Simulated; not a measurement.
**CH5Al (AlH2Me): the energy, rung by rung**

CH5Al: 7 atoms, total charge 0, spin state singlet. As SMILES, `[H][Al]([H])[CH3]`. Geometry: a GFN2-xTB relaxation, a rough one for these elements and not checked as a minimum.

```xyz
7

Al    0.5322    0.9260   -0.0028
H     2.0796    1.0307    0.0395
H    -0.1571    2.3156   -0.0328
C    -0.4568   -0.7945   -0.0027
H    -0.5786   -1.2238   -1.0051
H    -1.4692   -0.6903    0.4088
H     0.0499   -1.5636    0.5952
```

Quantity: the energy change with the Al1–H3 bond stretched from 1.551 to 3.103 Å, in eV. The values are calculated.

| level | kind | program | value (eV) | less FCI/STO-3G | CPU time (all runs) |
| --- | --- | --- | --- | --- | --- |
| revPBE/STO-3G (restricted) | GGA | unnamed code | 5.51 | +0.54 | 2.2 s |
| r2SCAN/STO-3G (restricted) | meta-GGA | unnamed code | 5.96 | +0.99 | 4.6 s |
| B3LYP/STO-3G (restricted) | global hybrid | unnamed code | 6.04 | +1.07 | 2.3 s |
| BHLYP/STO-3G (restricted) | global hybrid | unnamed code | 6.85 | +1.88 | 2.1 s |
| RPA@PBE/STO-3G (restricted) | RPA | unnamed code | 5.43 | +0.46 | 3.5 s |
| MP2/STO-3G (restricted) | perturbation theory | unnamed code | 6.38 | +1.41 | 0.19 s |
| CCSDT/STO-3G (restricted) | coupled cluster or CI | unnamed code | 4.97 | 0.00 | 0.46 s |
| CCSDTQ/STO-3G (restricted) | coupled cluster or CI | unnamed code | 4.97 | 0.00 | 7.3 s |
| FCI/STO-3G | exact in the basis | unnamed code | 4.97 | 0.00 | 23 s |

FCI/STO-3G is exact within its basis and frozen core, so for wave-function methods in that basis the difference is their error; functionals converge differently with the basis, so for them it is only a difference. The first shape isn't each level's own minimum. The values span 4.97 to 6.85 eV. All rows use very small basis sets, so even the best lies far from the true value. CPU times are rough (shared hosts): they show what a rung costs within a factor of a few.

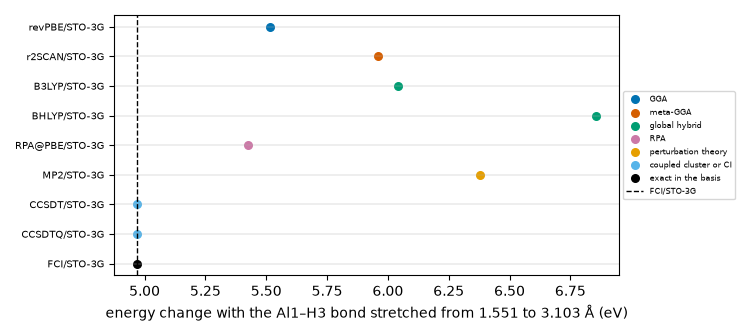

The values of the table, level by level.

Hardware for the timed runs behind this: one thread of Arm Neoverse V2. The machines were shared with other jobs. The program was a development build.
